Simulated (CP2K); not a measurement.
**PM3 run of Si2H5OF (SMILES O[SiH](F)[SiH3])**

What is the energy change on altering one bond length of Si2H5OF at PM3? 

Program for the calculation: CP2K 2026.2.

2 further runs of the same task are left out: 2 set aside as unsound or not needed.

**1. The structure to begin with**

Si2H5OF has 9 atoms, charge 0, and is taken as a singlet. As SMILES, `O[SiH](F)[SiH3]`. The coordinates come from a PBE0-D4/def2-TZVP relaxation. This is one conformer, not always the lowest.

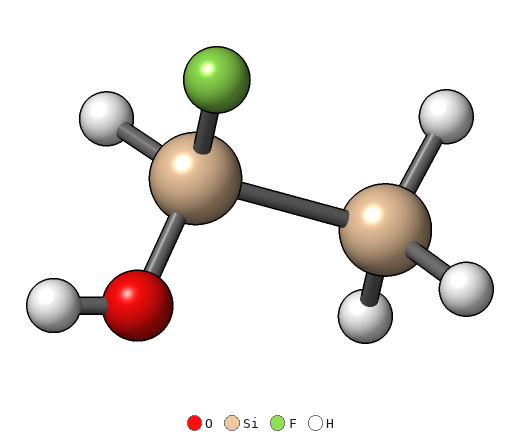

The structure, seen from a chosen angle (oxygen red, silicon light orange, fluorine green, hydrogen white).

**2. The energy at PM3**

job.inp reads:

```
&GLOBAL
  PROJECT job
  RUN_TYPE ENERGY
  PRINT_LEVEL MEDIUM
&END GLOBAL

&FORCE_EVAL
  METHOD Quickstep
  &DFT
    &QS
      METHOD PM3
      EPS_DEFAULT 1.0E-10
      &SE
        &COULOMB
          CUTOFF [angstrom] 50
          RC_RANGE [angstrom] 0
        &END COULOMB
        &EXCHANGE
          CUTOFF [angstrom] 50
          RC_RANGE [angstrom] 0
        &END EXCHANGE
      &END SE
    &END QS
    &POISSON
      PERIODIC NONE
      POISSON_SOLVER ANALYTIC
    &END POISSON
    &SCF
      SCF_GUESS ATOMIC
      EPS_SCF 1.0E-06
      MAX_SCF 150
      ADDED_MOS 4
      &DIAGONALIZATION
        ALGORITHM STANDARD
      &END DIAGONALIZATION
      &MIXING
        METHOD DIRECT_P_MIXING
        ALPHA 0.4
      &END MIXING
    &END SCF
    &PRINT
      &MOMENTS
        PERIODIC F
        REFERENCE COM
        MAX_MOMENT 1
      &END MOMENTS
      &MO ON
        ENERGIES T
        OCCUPATION_NUMBERS T
        NDIGITS 6
        &EACH
          QS_SCF 0
        &END EACH
        ADD_LAST NUMERIC
      &END MO
      &HIRSHFELD OFF
      &END HIRSHFELD
    &END PRINT
  &END DFT
  &SUBSYS
    &CELL
      ABC 13.8 12.6 14.6
      PERIODIC NONE
    &END CELL
    &COORD
      O      6.404450     5.584100     9.024200
      Si     5.965450     6.034300     7.513800
      F      5.021350     7.328700     7.575500
      Si     7.931950     6.566000     6.364400
      H      5.746450     5.189300     9.599100
      H      5.132350     4.979500     6.875500
      H      7.595650     7.055500     5.000900
      H      8.778650     5.349700     6.242200
      H      8.684750     7.620500     7.092300
    &END COORD
  &END SUBSYS
&END FORCE_EVAL
```

Command:

```bash
OMP_NUM_THREADS=1 cp2k.psmp job.inp > job.out
```

What it wrote:

```text
CP2K| version string:                                       CP2K version 2026.2
[...]
 GLOBAL| Method name                                                        CP2K
[...]
 GLOBAL| Run type                                                         ENERGY
[...]
                             - Atoms:                                          9
[...]
                             - Spherical basis functions:                     21
[...]
 Number of electrons:                                                         26
[...]
     1 P_Mix/Diag. 0.40E+00    0.0     0.78238579       -30.9385596041 -3.09E+01
[...]
    16 DIIS/Diag.  0.13E-06    0.0     0.00000020       -35.2194860338 -1.95E-12
  *** SCF run converged in    16 steps ***
  Core-core repulsion energy [eV]:                           1316.68738106561295
  Core Hamiltonian energy [eV]:                             -1580.78624034187533
  Two-electron integral energy [eV]:                        -1388.54418884137158
  Electronic energy [eV]:                                   -2275.05833476256112
  Total energy [eV]:                                         -958.37095369694828
  Atomic reference energy [eV]:                               951.90153051652726
  Heat of formation [kcal/mol]:                              -149.18845451706861
[...]
 SE_DIPOLE| Moment [Debye]          0.39128076       1.14331908       0.23526467
 SE_DIPOLE| Derivative [a.u.]       0.00000000       0.00000000       0.00000000
 ENERGY| Total FORCE_EVAL ( QS ) energy [hartree]            -35.219486033821795
[...]
```

Run time: 0.28 s. Hardware: 1 thread of Arm Neoverse V1, shared host.

**3. The distorted shape**

job.inp reads:

```
&GLOBAL
   PROJECT job
   RUN_TYPE ENERGY
   PRINT_LEVEL MEDIUM
&END GLOBAL
&FORCE_EVAL
   METHOD QUICKSTEP
   &DFT
      CHARGE 0
      MULTIPLICITY 1
      &QS
         METHOD PM3
         EPS_DEFAULT 1.0E-10
         &SE
            &COULOMB
               CUTOFF [angstrom] 50
               RC_RANGE [angstrom] 0
            &END COULOMB
            &EXCHANGE
               CUTOFF [angstrom] 50
               RC_RANGE [angstrom] 0
            &END EXCHANGE
         &END SE
      &END QS
      ! no periodic images
      &POISSON
         PERIODIC NONE
         POISSON_SOLVER ANALYTIC
      &END POISSON
      ! SCF settings
      &SCF
         SCF_GUESS ATOMIC
         EPS_SCF 1.0E-06
         MAX_SCF 150
         ADDED_MOS 4
         &DIAGONALIZATION
            ALGORITHM STANDARD
         &END DIAGONALIZATION
         &MIXING
            METHOD DIRECT_P_MIXING
            ALPHA 0.4
         &END MIXING
      &END SCF
      ! extra output
      &PRINT
         &MOMENTS
            PERIODIC F
            REFERENCE COM
            MAX_MOMENT 1
         &END MOMENTS
         &MO ON
            ENERGIES T
            OCCUPATION_NUMBERS T
            NDIGITS 6
            &EACH
               QS_SCF 0
            &END EACH
            ADD_LAST NUMERIC
         &END MO
         &HIRSHFELD OFF
         &END HIRSHFELD
      &END PRINT
   &END DFT
   ! atoms, cell and kinds
   &SUBSYS
      ! box in angstrom
      &CELL
         ABC [angstrom] 13.8 12.8 14.6
         PERIODIC NONE
      &END CELL
      &COORD
         O      6.394946     5.605021     9.024200
         Si     5.955946     6.055221     7.513800
         F      5.011846     7.349621     7.575500
         Si     7.922446     6.586921     6.364400
         H      5.736946     5.210221     9.599100
         H      5.122846     5.000421     6.875500
         H      7.586146     7.076421     5.000900
         H      8.769146     5.370621     6.242200
         H      8.788154     7.799579     7.201473
      &END COORD
   &END SUBSYS
&END FORCE_EVAL
```

Command:

```bash
OMP_NUM_THREADS=1 cp2k.psmp job.inp > job.out
```

What it wrote:

```text
CP2K| version string:                                       CP2K version 2026.2
[...]
 GLOBAL| Method name                                                        CP2K
[...]
 GLOBAL| Run type                                                         ENERGY
[...]
                             - Atoms:                                          9
[...]
                             - Spherical basis functions:                     21
[...]
 Number of electrons:                                                         26
[...]
     1 P_Mix/Diag. 0.40E+00    0.0     0.77826566       -30.9627718099 -3.10E+01
[...]
    16 DIIS/Diag.  0.14E-06    0.0     0.00000018       -35.2072272588 -1.75E-12
  *** SCF run converged in    16 steps ***
  Core-core repulsion energy [eV]:                           1311.92444260712341
  Core Hamiltonian energy [eV]:                             -1580.35813384411790
  Two-electron integral energy [eV]:                        -1379.20736845190550
  Electronic energy [eV]:                                   -2269.96181807007042
  Total energy [eV]:                                         -958.03737546294735
  Atomic reference energy [eV]:                               951.90153051652726
  Heat of formation [kcal/mol]:                              -141.49595708673334
[...]
 SE_DIPOLE| Moment [Debye]          0.40115620       1.15235535       0.23561478
 SE_DIPOLE| Derivative [a.u.]       0.00000000       0.00000000       0.00000000
 ENERGY| Total FORCE_EVAL ( QS ) energy [hartree]            -35.207227258753264
[...]
```

It took 0.28 s on 1 thread of Arm Neoverse V1, shared host.

**4. Results**

At PM3:

| quantity | value |
| --- | --- |
| first shape: total energy | -35.21949 Eh |
| first shape: dipole moment | 1.23 D |
| first shape: HOMO energy | -9.36 eV |
| first shape: LUMO energy | -1.16 eV |
| first shape: HOMO–LUMO gap | 8.20 eV |
| first shape: heat of formation | -149.2 kcal/mol |
| distorted shape: total energy | -35.20723 Eh |
| distorted shape: dipole moment | 1.24 D |
| distorted shape: HOMO energy | -9.37 eV |
| distorted shape: LUMO energy | -1.20 eV |
| distorted shape: HOMO–LUMO gap | 8.18 eV |
| distorted shape: heat of formation | -141.5 kcal/mol |
| energy change with the Si4–H9 bond stretched from 1.486 to 1.709 Å | 0.334 eV |

What this shows: With the Si4–H9 bond stretched from 1.486 to 1.709 Å the energy rises by 0.33 eV (7.7 kcal/mol). The first shape isn't relaxed at this level, so the change isn't measured from a minimum.
